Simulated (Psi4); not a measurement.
# Single-point calculation of B2NH5

System: B2NH5, SMILES BNB.
Method: OMP2.5/6-31G*, RHF, DKH3 (Psi4 1.11).

The geometry comes from this level: PBE0-D4/def2-TZVP.

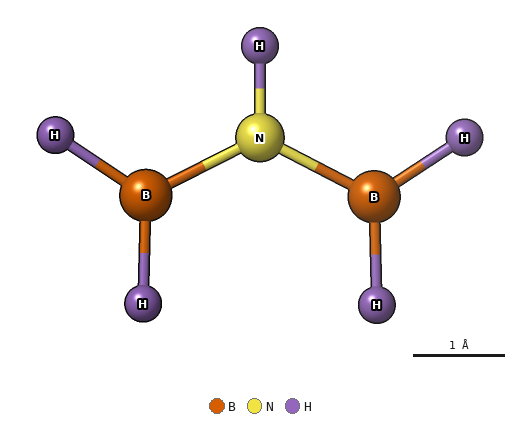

*The structure (ball-and-stick view, seen on its broad side).*

Bond lengths as drawn: B–H 1.19 to 1.20 Å, B–N 1.42 Å and H–N 1.01 Å.

## Summary

- outcome: converged
- total energy: −107.160874 hartree
- SCF energy: −106.820968 hartree
- MP2 energy: −107.144581 hartree
- correlation energy: −0.339906 hartree
- basis functions: 55
- HOMO of the SCF reference: −12.55 eV
- LUMO of the SCF reference: 3.03 eV
- hardware: 1 thread of Intel Xeon @ 2.50GHz (Skylake/Cascade Lake), 192 GiB of memory available, shared host
- wall time: 7.2 s
- peak memory: 0.22 GiB

## The input (input.in)
```
memory 1600 MB

molecule geom {
  0 1
  B
  N 1 1.416929
  B 2 1.416834 1 125.77932
  H 1 1.193786 2 118.53672 3 -0.01522
  H 1 1.196611 4 122.00956 2 179.97568
  H 2 1.010844 3 117.11571 1 179.99444
  H 3 1.196667 2 119.44614 6 0.00447
  H 3 1.193785 7 122.01561 2 -179.98576
  units angstrom
  no_reorient
  no_com
}

set {
  basis        6-31G*
  scf_type     df
  mp_type      df
  relativistic dkh
  dkh_order    3
}

energy_value, wavefunction = energy('omp2.5', return_wfn=True)
```

Launch command:
```bash
psi4 -n 1 input.in input.out
```

## Output
```
Psi4 1.11 release

Relativistic analytic gradients are not implemented yet, re-routing to finite differences.
    For method 'OMP2.5', SCF Algorithm Type (re)set to DISK_DF.

   => Loading Basis Set <=

    Name: 6-31G*
    Role: ORBITAL
    Keyword: BASIS

         ---------------------------------------------------------
                                   SCF
                              RHF Reference
                        1 Threads,   1525 MiB Core
         ---------------------------------------------------------

  ==> Geometry <==

    Molecular point group: c1
    Full point group: C1

    Geometry (in Angstrom), charge = 0, multiplicity = 1:

       Center              X                  Y                   Z               Mass
    ------------   -----------------  -----------------  -----------------  -----------------
         B           -0.000002326468     0.365863422678    -1.229590917505    11.009305360000
         N           -0.000002326468     0.365863422678     0.187338082495    14.003074004430
         B           -0.000002326468    -0.783578435192     1.015711186194    11.009305360000
         H            0.000276263686    -0.682890826197    -1.799888613141     1.007825032230
         H            0.000151584399     1.407816267846    -1.817988852647     1.007825032230
         H           -0.000089637511     1.265689745307     0.647900970511     1.007825032230
         H           -0.000184749267    -0.651574232578     2.205075203686     1.007825032230
         H           -0.000070308672    -1.859429355434     0.498345339798     1.007825032230

  Running in c1 symmetry.

  Rotational constants: A =      1.67072  B =      0.34632  C =      0.28686 [cm^-1]
  Rotational constants: A =  50087.05667  B =  10382.50480  C =   8599.84917 [MHz]
  Nuclear repulsion =   58.239730953417137

  Charge       = 0
  Multiplicity = 1
  Electrons    = 22
  Nalpha       = 11
  Nbeta        = 11

  ==> Algorithm <==

  SCF Algorithm Type is DISK_DF.
  DIIS enabled.
  MOM disabled.
  Fractional occupation disabled.
  Guess Type is SAD.
  Energy threshold   = 1.00e-08
  Density threshold  = 1.00e-08
  Integral threshold = 1.00e-12

  ==> Primary Basis <==

  Basis Set: 6-31G*
    Blend: 6-31G*
    Number of shells: 28
    Number of basis functions: 55
    Number of Cartesian functions: 55
    Spherical Harmonics?: false
    Max angular momentum: 2

   => Loading Basis Set <=

    Name: (6-31G* AUX)
    Role: JKFIT
    Keyword: DF_BASIS_SCF

   => Loading Basis Set <=

    Name: (6-31G* AUX)
    Role: DECON
    Keyword: BASIS_RELATIVISTIC

  ==> Integral Setup <==

  ==> DiskDFJK: Density-Fitted J/K Matrices <==

    J tasked:                  Yes
    K tasked:                  Yes
    wK tasked:                  No
    Integrals threads:           1
    Memory [MiB]:             1144
    Algorithm:                Core
    Integral Cache:           SAVE
    Schwarz Cutoff:          1E-12
    Fitting Condition:       1E-10

   => Auxiliary Basis Set <=

  Basis Set: (6-31G* AUX)
    Blend: CC-PVDZ-JKFIT
    Number of shells: 117
    Number of basis functions: 368
    Number of Cartesian functions: 368
    Spherical Harmonics?: false
    Max angular momentum: 3

    Computing 3-order Douglas-Kroll-Hess integrals.
    Adding Douglas-Kroll-Hess corrections to the potential integrals.
  Minimum eigenvalue in the overlap matrix is 1.2194388471E-02.
  Reciprocal condition number of the overlap matrix is 1.7938664437E-03.
    Using symmetric orthogonalization.

  ==> Pre-Iterations <==

  SCF Guess: Superposition of Atomic Densities via on-the-fly atomic UHF (no occupation information).

   -------------------------
    Irrep   Nso     Nmo
   -------------------------
     A         55      55
   -------------------------
    Total      55      55
   -------------------------

  ==> Iterations <==

                           Total Energy        Delta E     RMS |[F,P]|

   @DF-RHF iter SAD:  -105.75128679695479   -1.05751e+02   0.00000e+00
   @DF-RHF iter   1:  -106.76748408185647   -1.01620e+00   5.93879e-03 DIIS/ADIIS
   @DF-RHF iter   2:  -106.80815748313668   -4.06734e-02   3.12541e-03 DIIS/ADIIS
   @DF-RHF iter   3:  -106.82043183232935   -1.22743e-02   5.06550e-04 DIIS/ADIIS
   @DF-RHF iter   4:  -106.82095599851294   -5.24166e-04   7.01390e-05 DIIS
   @DF-RHF iter   5:  -106.82096749106807   -1.14926e-05   1.50153e-05 DIIS
   @DF-RHF iter   6:  -106.82096828237421   -7.91306e-07   3.03817e-06 DIIS
   @DF-RHF iter   7:  -106.82096831846671   -3.60925e-08   7.78156e-07 DIIS
   @DF-RHF iter   8:  -106.82096832132834   -2.86163e-09   1.80963e-07 DIIS
   @DF-RHF iter   9:  -106.82096832148368   -1.55339e-10   3.18435e-08 DIIS
   @DF-RHF iter  10:  -106.82096832148795   -4.27747e-12   5.02784e-09 DIIS
  Energy and wave function converged.

  ==> Post-Iterations <==

    Orbital Energies [Eh]
    ---------------------

    Doubly Occupied:

       1A    -15.575050     2A     -7.604966     3A     -7.604948
       4A     -1.171057     5A     -0.736869     6A     -0.717571
       7A     -0.596407     8A     -0.543176     9A     -0.476226
      10A     -0.466346    11A     -0.461179

    Virtual:

      12A      0.111173    13A      0.184110    14A      0.231958
      15A      0.311305    16A      0.326470    17A      0.344706
      18A      0.385466    19A      0.386602    20A      0.401998
      21A      0.594588    22A      0.612079    23A      0.637155
      24A      0.645019    25A      0.684161    26A      0.742772
      27A      0.814433    28A      1.009902    29A      1.058966
      30A      1.087531    31A      1.143510    32A      1.144750
      33A      1.200910    34A      1.220322    35A      1.341438
      36A      1.401917    37A      1.432081    38A      1.447135
      39A      1.533847    40A      1.537181    41A      1.657057
      42A      1.804674    43A      2.010574    44A      2.090820
      45A      2.132336    46A      2.173944    47A      2.254066
      48A      2.317410    49A      2.584436    50A      2.735527
      51A      2.972730    52A      3.103849    53A      3.808483
      54A      3.852257    55A      4.354304

    Final Occupation by Irrep:
              A
    DOCC [    11 ]
    NA   [    11 ]
    NB   [    11 ]

  @DF-RHF Final Energy:  -106.82096832148795

   => Energetics <=

    Nuclear Repulsion Energy =             58.2397309534171370
    One-Electron Energy =                -258.2138071451263954
    Two-Electron Energy =                  93.1531078702213051
    Total Energy =                       -106.8209683214879533

Computation Completed

Properties will be evaluated at   0.000000,   0.000000,   0.000000 [a0]

Properties computed using the SCF density matrix

 Multipole Moments:

 ------------------------------------------------------------------------------------
     Multipole            Electronic (a.u.)      Nuclear  (a.u.)        Total (a.u.)
 ------------------------------------------------------------------------------------

 L = 1.  Multiply by 2.5417464519 to convert [e a0] to [Debye]
 Dipole X            :         -0.0001909            0.0000824           -0.0001085
 Dipole Y            :          0.5127650           -0.0905547            0.4222103
 Dipole Z            :          0.2623546           -0.0464646            0.2158899
 Magnitude           :                                                    0.4742046

 ------------------------------------------------------------------------------------

	total time  =          1 seconds =       0.02 minutes
  Constructing Basis Sets for DFOCC...

   => Loading Basis Set <=

    Name: (6-31G* AUX)
    Role: JKFIT
    Keyword: DF_BASIS_SCF

   => Loading Basis Set <=

    Name: (6-31G* AUX)
    Role: RIFIT
    Keyword: DF_BASIS_CC

  Module DFOCC Options:
  ----------------------------------------------------------------------------
  ACTIVE                        => (empty)
  BASIS_RELATIVISTIC            => (empty)
  BENCH                         => (empty)
  CC_DIIS_MAX_VECS              => (empty)
  CC_DIIS_MIN_VECS              => (empty)
  CC_LAMBDA                     => (empty)
  CC_MAXITER                    => (empty)
  CC_TYPE                       => (empty)
  CHOLESKY                      => FALSE           !
  CHOLESKY_TOLERANCE            => (empty)
  CI_TYPE                       => (empty)
  COMPUT_S2                     => (empty)
  CUBEPROP_BASIS_FUNCTIONS      => (empty)
  CUBEPROP_FILEPATH             => (empty)
  CUBEPROP_ISOCONTOUR_THRESHOLD => (empty)
  CUBEPROP_ORBITALS             => (empty)
  CUBEPROP_TASKS                => (empty)
  CUBIC_BASIS_TOLERANCE         => (empty)
  CUBIC_BLOCK_MAX_POINTS        => (empty)
  CUBIC_GRID_OVERAGE            => (empty)
  CUBIC_GRID_SPACING            => (empty)
  CUTOFF                        => (empty)
  DDX                           => (empty)
  DEBUG                         => (empty)
  DERTYPE                       => (empty)
  DF_BASIS_CC                   => (empty)
  DIE_IF_NOT_CONVERGED          => (empty)
  DKH_ORDER                     => 3               !
  DOCC                          => (empty)
  DO_DIIS                       => (empty)
  DO_LEVEL_SHIFT                => (empty)
  DO_SCS                        => FALSE           !
  DO_SOS                        => FALSE           !
  E3_SCALE                      => (empty)
  EKT_IP                        => (empty)
  EXTERNAL_POTENTIAL_SYMMETRY   => (empty)
  E_CONVERGENCE                 => 1e-06           !
  FREEZE_CORE                   => (empty)
  FREEZE_CORE_POLICY            => (empty)
  FROZEN_DOCC                   => (empty)
  FROZEN_UOCC                   => (empty)
  HESS_TYPE                     => (empty)
  INTEGRAL_CUTOFF               => (empty)
  INTEGRAL_PACKAGE              => (empty)
  LEVEL_SHIFT                   => (empty)
  LINEQ_SOLVER                  => (empty)
  LITERAL_CFOUR                 => (empty)
  LS_THC_BASIS_TOLERANCE        => (empty)
  LS_THC_DF                     => (empty)
  LS_THC_PRUNING_SCHEME         => (empty)
  LS_THC_RADIAL_POINTS          => (empty)
  LS_THC_SPHERICAL_POINTS       => (empty)
  LS_THC_S_EPSILON              => (empty)
  LS_THC_WEIGHTS_TOLERANCE      => (empty)
  MAT_NUM_COLUMN_PRINT          => (empty)
  MAX_MOGRAD_CONVERGENCE        => (empty)
  MAX_RADIAL_MOMENT             => (empty)
  MBIS_D_CONVERGENCE            => (empty)
  MBIS_MAXITER                  => (empty)
  MBIS_PRUNING_SCHEME           => (empty)
  MBIS_RADIAL_POINTS            => (empty)
  MBIS_SPHERICAL_POINTS         => (empty)
  MOLDEN_WITH_VIRTUAL           => (empty)
  MOLDEN_WRITE                  => (empty)
  MO_DIIS_NUM_VECS              => (empty)
  MO_MAXITER                    => (empty)
  MO_STEP_MAX                   => (empty)
  MP2_AMP_TYPE                  => (empty)
  MP2_OS_SCALE                  => (empty)
  MP2_SOS_SCALE                 => (empty)
  MP2_SOS_SCALE2                => (empty)
  MP2_SS_SCALE                  => (empty)
  MP2_TYPE                      => (empty)
  MP_TYPE                       => DF              !
  NAT_ORBS                      => FALSE           !
  NUM_FROZEN_DOCC               => (empty)
  NUM_FROZEN_UOCC               => (empty)
  NUM_GPUS                      => (empty)
  OCC_ORBS_PRINT                => (empty)
  OEPROP                        => (empty)
  OO_SCALE                      => (empty)
  OPT_METHOD                    => (empty)
  ORBITAL_OPTIMIZER_PACKAGE     => (empty)
  ORB_OPT                       => TRUE            !
  ORB_RESP_SOLVER               => (empty)
  ORTH_TYPE                     => (empty)
  PARENT_SYMMETRY               => (empty)
  PCG_BETA_TYPE                 => (empty)
  PCG_CONVERGENCE               => (empty)
  PCG_MAXITER                   => (empty)
  PCM                           => (empty)
  PE                            => (empty)
  PPL_TYPE                      => (empty)
  PRINT                         => (empty)
  PRINT_NOONS                   => (empty)
  PROPERTIES                    => (empty)
  PROPERTIES_ORIGIN             => (empty)
  PUREAM                        => (empty)
  QCHF                          => (empty)
  QC_MODULE                     => (empty)
  RAS1                          => (empty)
  RAS2                          => (empty)
  RAS3                          => (empty)
  RAS4                          => (empty)
  READ_SCF_3INDEX               => (empty)
  REGULARIZATION                => (empty)
  REG_PARAM                     => (empty)
  RELATIVISTIC                  => DKH             !
  REMP_A                        => (empty)
  RESTRICTED_DOCC               => (empty)
  RESTRICTED_UOCC               => (empty)
  RMS_MOGRAD_CONVERGENCE        => (empty)
  R_CONVERGENCE                 => (empty)
  SCF_TYPE                      => DISK_DF         !
  SCREENING                     => (empty)
  SCS_TYPE                      => (empty)
  SOCC                          => (empty)
  SOS_TYPE                      => (empty)
  TRIPLES_IABC_TYPE             => (empty)
  WFN                           => (empty)
  WFN_TYPE                      => DF-OMP2.5       !
  WRITER_FILE_LABEL             => (empty)
  ZORA_BASIS_TOLERANCE          => (empty)
  ZORA_NR_DEBUG                 => (empty)
  ZORA_PRUNING_SCHEME           => (empty)
  ZORA_RADIAL_POINTS            => (empty)
  ZORA_SPHERICAL_POINTS         => (empty)

	Warning: cc_lambda option is changed to TRUE
	For this residual convergence, default PCG convergence is:     1.00e-07
	For this energy convergence, default RMS orbital gradient is:     3.16e-07
	For this energy convergence, default MAX orbital gradient is:     2.00e-06

 ==============================================================================
 ==============================================================================
 ==============================================================================

                    DF-OMP2.5 (DF-OO-MP2.5)

 ==============================================================================
 ==============================================================================
 ==============================================================================

	MO Hessian type is changed to 'HF'
	MO spaces...

	 FC   OCC   VIR   FV
	----------------------
	  0   11    44    0
	Reading DF integrals from disk ...
	Number of basis functions in the DF-HF basis: 368
	Number of basis functions in the DF-CC basis: 238

	Total memory requirement for DF+CC int:     11.76 MB

	Computing DF-MP2 energy using SCF MOs (Canonical DF-MP2)...
	=======================================================================
	Nuclear Repulsion Energy (a.u.)    :    58.23973095341714
	DF-HF Energy (a.u.)                :  -106.82096832148795
	REF Energy (a.u.)                  :  -106.82096832148795
	DF-MP2 Correlation Energy (a.u.)   :    -0.32361301855407
	DF-MP2 Total Energy (a.u.)         :  -107.14458134004202
	=======================================================================

	Computing DF-MP2.5 energy using SCF MOs (Canonical DF-MP2.5)...
	=======================================================================
	Nuclear Repulsion Energy (a.u.)    :    58.23973095341714
	SCF Energy (a.u.)                  :  -106.82096832148795
	REF Energy (a.u.)                  :  -106.82096832148795
	DF-MP3 Correlation Energy (a.u.)   :    -0.34958120747380
	DF-MP3 Total Energy (a.u.)         :  -107.17054952896176
	DF-MP2.5 Correlation Energy (a.u.) :    -0.33659711301394
	DF-MP2.5 Total Energy (a.u.)       :  -107.15756543450189
	=======================================================================

	Number of independent-pairs: 484

 ==============================================================================
 ================ Performing DF-OMP2.5 iterations... ==========================
 ==============================================================================
	            Minimizing DF-MP2.5-L Functional
	            ------------------------------
 Iter       E_total           DE           RMS MO Grad      MAX MO Grad      RMS T2
 ----    ---------------    ----------     -----------      -----------     ----------
	trying to launch coupled DIIS for DF-OMP2.5/DF-OMP3...
	successfully set the error vectors...
	successfully set the guess vectors...
	successfully fired up coupled DIIS...
   1     -107.1608596628     -3.29e-03       2.40e-04         2.84e-03        4.92e-06
   2     -107.1608742160     -1.46e-05       1.83e-05         2.17e-04        3.36e-07
   3     -107.1608743234     -1.07e-07       1.81e-06         2.10e-05        3.18e-08
   4     -107.1608743243     -9.38e-10       1.67e-07         1.75e-06        2.60e-09

 ==============================================================================
 ======================== DF-OMP2.5 ITERATIONS ARE CONVERGED ==================
 ==============================================================================

	Computing DF-MP2.5 energy using optimized MOs...
	=======================================================================
	Nuclear Repulsion Energy (a.u.)    :    58.23973095341714
	SCF Energy (a.u.)                  :  -106.82096832148795
	REF Energy (a.u.)                  :  -106.81750895013326
	DF-MP3 Correlation Energy (a.u.)   :    -0.35619898981595
	DF-MP3 Total Energy (a.u.)         :  -107.17716731130390
	DF-MP2.5 Correlation Energy (a.u.) :    -0.34336537553970
	DF-MP2.5 Total Energy (a.u.)       :  -107.16087432567296
	=======================================================================

	=======================================================================
	================ DF-OMP2.5 FINAL RESULTS ==============================
	=======================================================================
	Nuclear Repulsion Energy (a.u.)    :    58.23973095341714
	DF-HF Energy (a.u.)                :  -106.82096832148795
	REF Energy (a.u.)                  :  -106.81750895013326
	DF-OMP2.5 Correlation Energy (a.u.):    -0.33990600284990
	Edfomp2.5 - Eref (a.u.)            :    -0.34336537420459
	DF-OMP2.5 Total Energy (a.u.)      :  -107.16087432433785
	=======================================================================

	total time  =          4 seconds =       0.07 minutes

    Psi4 run time: 0:00:05.68
```

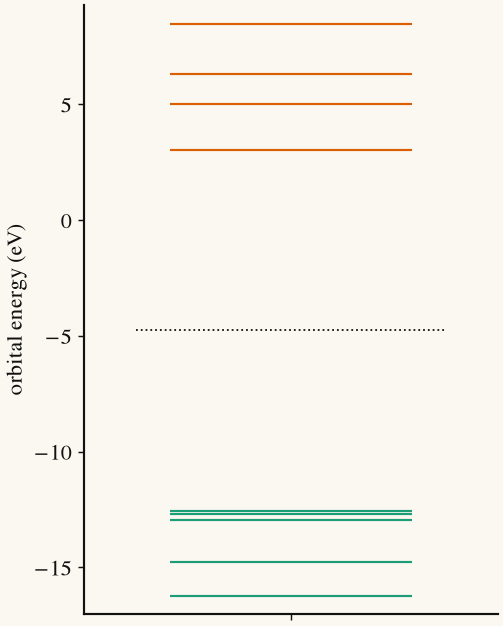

*Orbital energies near the frontier (SCF reference); the dotted line parts filled from empty levels, and levels within 0.02 eV of each other stand side by side.*

Highest filled −12.55 eV, lowest empty 3.03 eV, 15.58 eV apart.
